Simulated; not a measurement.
```xyz
7

B    -0.2464   -0.8512    0.0441
C     0.1392    0.6523    0.0155
H     0.3164   -1.6232    0.7885
H    -1.0623   -1.3000   -0.7304
H     0.5687    1.0514    0.9465
H     0.9702    0.6671   -0.7255
H    -0.6246    1.3356   -0.3843
```

Method: RKS r2SCAN-D4/def2-SVP.

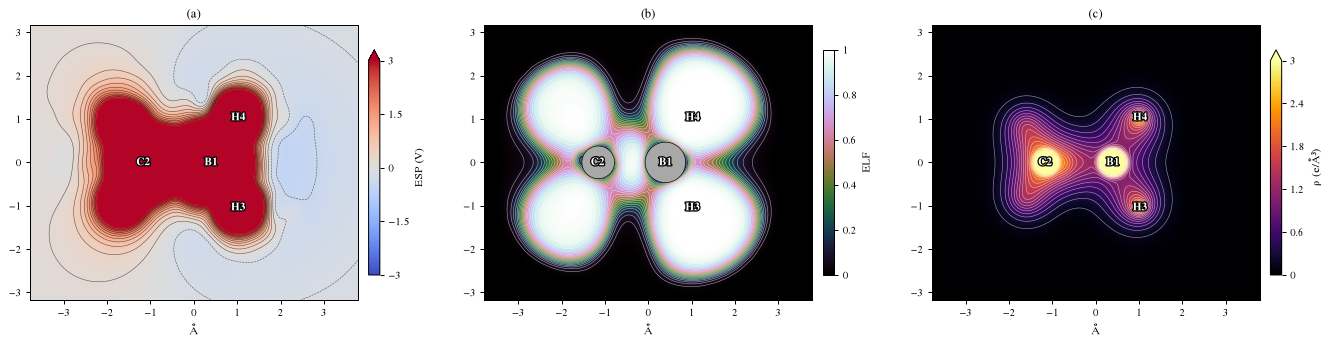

CH$_{5}$B (SMILES BC). (a) molecular electrostatic potential; (b) ELF; (c) total electron density on the plane of atoms H3, B1 and H4. Grey discs cover the atomic cores in the ELF map.

**What does the map show?**

The plane passes through B, C and H nuclei.
C–B (1.55 Å): ρ is about 1.4 e/Å³ halfway; the ELF peaks at about 1 between the atoms, as expected for a covalent bond.
B–H (1.21 Å): ρ is about 1.2 e/Å³ halfway; the ELF climbs to about 1 towards the hydrogen, as it does in any bond to H; an ordinary covalent bond to hydrogen.
Outside the dense part of the molecule the potential is most negative (−0.6 V) near H3 and H4.

The r2SCAN-D4/def2-SVP relaxation behind this (7 atoms in its input) took 11 s of wall time on one thread of AMD EPYC 9R14 (Zen 4). Command: `dft run input.yaml --threads 1 --pin off --max-ram 2048MiB --backend cpu --events-out ev --progress --plain --runs-dir out`. The host was shared, and the program was a development build.
